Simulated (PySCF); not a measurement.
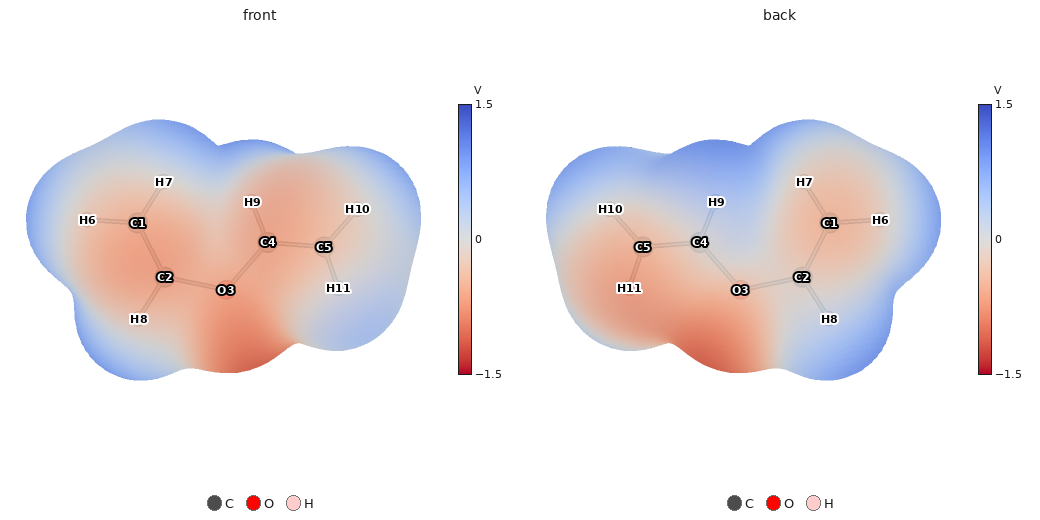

C4H6O (SMILES C=COC=C). The molecular electrostatic potential painted on the density surface at 0.001 e/bohr³, seen from the front and from behind; red is negative and blue positive.

Geometry: PBE0-D3(BJ)/def2-SVP.

Computed with PBE0/pcSseg-1, SCF density, in a methanol solvent model, non-relativistic (PySCF).

Input file:

```
{"job": {"xc": "PBE0", "basis": "pcSseg-1", "solvent": "methanol", "kind": "nmr", "pop": true}, "charge": 0, "multiplicity": 1}
C     -1.878337     0.143914     0.056433
C     -1.096310    -0.925482    -0.107879
O      0.255941    -0.959597    -0.115628
C      0.949961     0.189402    -0.316247
C      2.171694     0.369000     0.180033
H     -2.960599     0.015977     0.027723
H     -1.484829     1.145480     0.239034
H     -1.500896    -1.932034    -0.242811
H      0.447032     0.925485    -0.955309
H      2.730386     1.273002    -0.062550
H      2.635067    -0.385043     0.819216
```

Launched as:

```sh
OMP_NUM_THREADS=1 python ens_run.py task.json out
```

Which sites attract a positive test charge, and which a negative one?

A positive charge is drawn to the negative regions and a negative charge to the positive ones. The most negative region (about −1.0 V, or −23 kcal/mol for a unit charge) lies over O3, the most positive (about +0.9 V, or +21 kcal/mol for a unit charge) over H8 and H9. O3 is a likely acceptor of a hydrogen bond.

What dipole moment does the calculation give?

Its dipole moment is 1.10 D.

The PBE0/pcSseg-1 NMR shielding run behind this (11 atoms in its input) took 8.4 s on one thread of Intel Xeon Platinum 8581C, with a peak memory of 0.61 GiB. The host was shared, so the time is rough.
